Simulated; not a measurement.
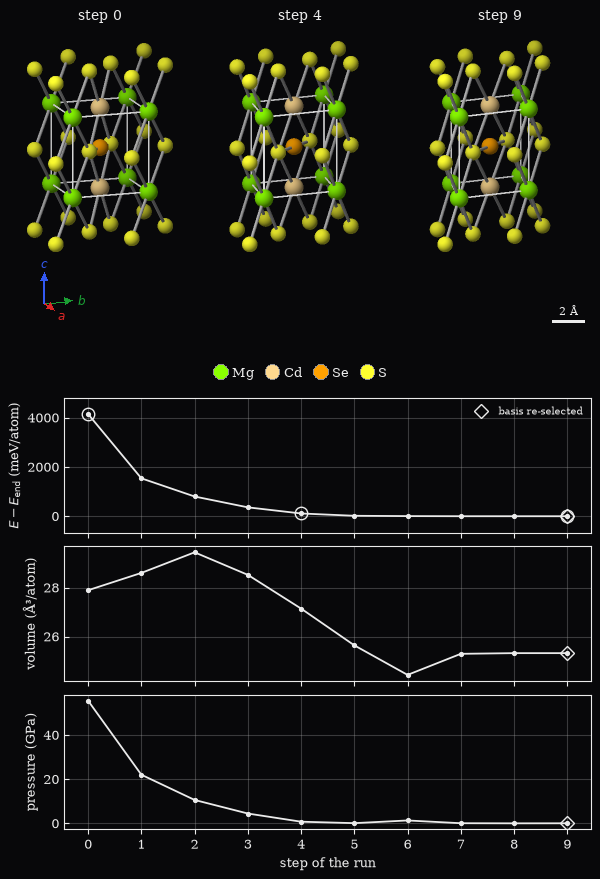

Frames of a relaxation of solid MgCdSeS2 (a generated structure, set up in Cmmm) (coarse preliminary run), marked on the history of the run. Style: ball-and-stick. Shown: the cell of the calculation, slightly off an axis.

These are results of DFT PBE, scalar-relativistic, plane waves, PAW, not measurements.

Input file:
```yaml
crystal:
  lattice:
    - [3.39442293, -3.98967397, 0.0]
    - [3.39442293, 3.98967397, 0.0]
    - [0.0, 0.0, 5.14917456]
  atoms:
    - { symbol: Mg, position: [0.0, 0.0, 0.0] }
    - { symbol: Cd, position: [0.5, 0.5, 0.0] }
    - { symbol: Se, position: [0.5, 0.5, 0.5] }
    - { symbol: S, position: [0.69385796, 0.30614204, 0.5] }
    - { symbol: S, position: [0.30614204, 0.69385796, 0.5] }
basis:
  ecutwfc: 420
kpoints:
  mp_grid: { grid: [4, 4, 4] }
hamiltonian:
  xc: pbe
scf:
  occupations: { method: gaussian, width: 0.1 }
  lower_state_search: "off"
output:
  forces: true
  stress: true
  eigenvalues: true
relax:
  adjacent_minimum: "off"
  f_tol: 0.04
  max_steps: 70
  cell: { stress_tol: 0.4 }
```

Launched with:
```bash
dft run input.yaml --threads 1 --pin off --max-ram 2560MiB --backend cpu --events-out ev --progress --plain --runs-dir out
```

Question: What happens along the run?

Answer: After 8 accepted moves (9 points after the start) the energy has fallen by 4146 meV per atom. The largest force component goes from 44 to 0.012 eV/Å. The pressure goes from 55.50 to 0.05 GPa. At 1 point the geometry stayed and the basis and grid were re-selected for the new cell (energy shift of 0.3 meV per atom at most each time). The largest moves relative to the cell, 0.73 Å, are those of S4 and S5. S4 goes along [1 −1 0]. Mg and Cd and Se stay in place. The volume changes by −9.2 %, with a = b 5.238 → 5.251 Å (+0.2 %), c 5.149 → 5.212 Å (+1.2 %), γ 99.2° → 118.2°. Among the contacts that change: Se3–S4 1.547 → 2.475 Å, S4–S5 3.511 → 2.731 Å, Mg1–Cd2 3.394 → 2.695 Å, Cd2–S4 3.004 → 3.594 Å. The space group stays Cmmm (No. 65). Energy changes below include the shifts from bases selected anew. From step 0 to 4: S atoms move most (0.60 Å), volume −2.7 %, energy −4034 meV per atom. From step 4 to 9: S atoms move most (0.11 Å), volume −6.7 %, energy −112 meV per atom.

```
step  E − E(0), meV/atom  largest force component, eV/Å  pressure, GPa  volume, Å³/atom                      note
   0                0.00                        44.2180          55.50           27.893                          
   1            -2607.28                        16.3722          22.02           28.601                          
   2            -3344.46                         8.4086          10.61           29.443                          
   3            -3784.67                         4.3952           4.47           28.521                          
   4            -4033.63                         1.7868           0.77           27.143                          
   5            -4127.33                         0.4417           0.11           25.641                          
   6            -4140.28                         0.1450           1.33           24.433                          
   7            -4144.88                         0.0029           0.08           25.294                          
   8            -4145.40                         0.0113           0.03           25.322                          
   9            -4145.69                         0.0118           0.05           25.322  same geometry, new basis
```

Cost: the PBE cell relaxation behind this (5 atoms in its input) took 22 s of wall time on one thread of AMD EPYC 9R45 (Zen 5), with a peak memory of 0.51 GiB. The host was shared, so the time is rough. The program was a development build.
